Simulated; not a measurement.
System: the U³⁰⁺ ion, configuration [Kr] 4d10 4f14 5s2. Computed with the in-house radial solver: non-relativistic Kohn-Sham, LDA (Slater exchange, Perdew-Wang correlation), spin-unpolarised, spherical densities, point nucleus.

```
Z 92
configuration [Kr] 4d10 4f14 5s2
relativity non-relativistic
functional lda,pw
spin unpolarised
nucleus point
```

Wanted: the radial probability densities P² of 4d, 3d, 5s and 3p, each times its occupation.

3d: outer maximum at 0.116 bohr, ⟨r⟩ = 0.140 bohr, 0 nodes, eigenvalue −4417 eV; 3p: outer maximum at 0.149 bohr, ⟨r⟩ = 0.162 bohr, 1 node, eigenvalue −4930 eV; 4d: outer maximum at 0.329 bohr, ⟨r⟩ = 0.355 bohr, 1 node, eigenvalue −1529 eV; 5s: outer maximum at 0.674 bohr, ⟨r⟩ = 0.677 bohr, 4 nodes, eigenvalue −943.6 eV.

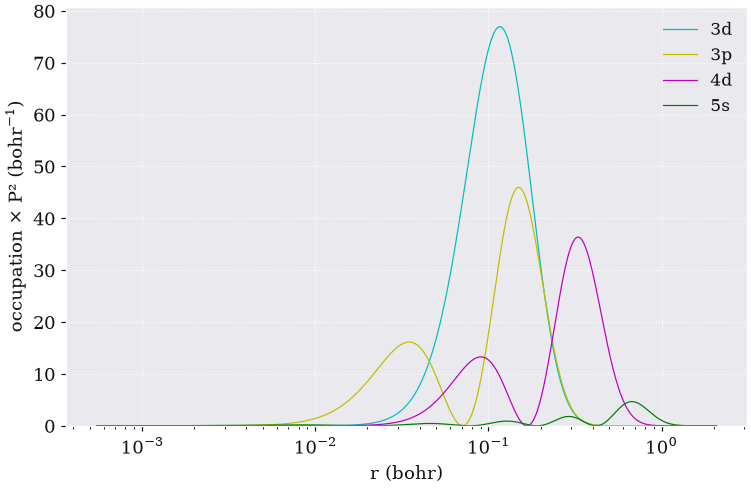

The run behind this took 0.11 s of wall time on one thread (processor not recorded).
